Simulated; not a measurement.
# 2H-WSe₂ bilayer, 3R (AB) from above and from the side

2H-WSe₂ bilayer, 3R (AB); a = 3.284 Å in the plane. This is the relaxed structure, by PBE with D3(BJ) dispersion.

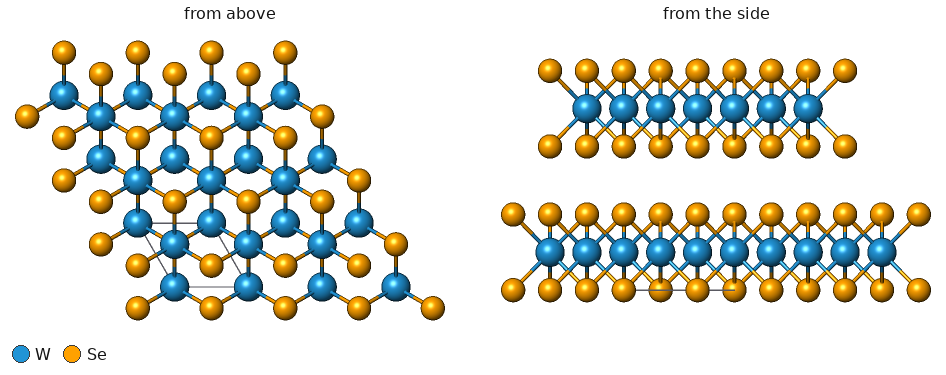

Two layers lie on one another. The gap between them, from the highest nuclei of one to the lowest of the next, measures 3.03 Å, and no bonds cross it. The closest atoms on its two sides are 3.58 Å apart. Each W has six Se neighbours, 2.53–2.54 Å away, at the corners of a trigonal prism. Seen from above, the lower neighbours of W hide right under the upper ones, as in any trigonal prism that stands upright.

Measured cost: 2.3 min on 4 threads of Arm Neoverse V1, shared host (cell relaxation, PBE-D3(BJ), WSe2, 6 atoms, k-mesh 12×12×1, cutoff 420 eV).
